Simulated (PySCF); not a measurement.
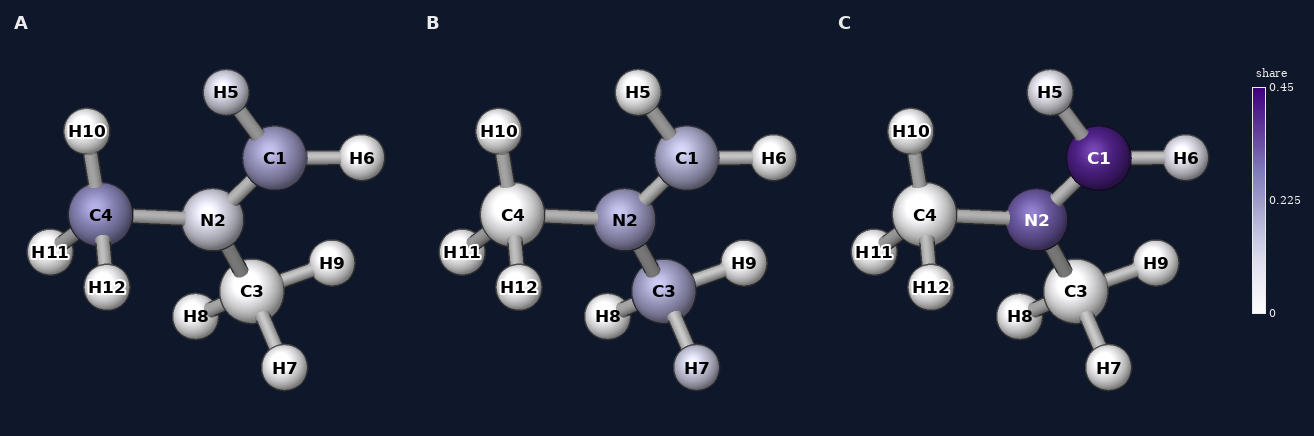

Each panel colours the atoms by their Löwdin share in one orbital (up to four of the largest shares; other atoms are shown as zero). Charge +1, singlet. Geometry: a distorted geometry made from a computed GFN2-xTB structure, not a minimum. Method: CAM-B3LYP/def2-SVPD (PySCF 2.14.0).

The panels show the HOMO−2, HOMO, LUMO, in some order. Which is which?

A: HOMO−2, −17.96 eV; C4 0.25, C1 0.22, H5 0.10, N2 0.10
B: HOMO, −15.82 eV; N2 0.21, C3 0.20, C1 0.18, H7 0.13
C: LUMO, −5.93 eV; C1 0.40, N2 0.32, H6 0.07, H5 0.07

The TDDFT CAM-B3LYP/def2-SVPD run behind this (12 atoms in its input) needed 12 s (wall time) on one thread (processor not recorded).
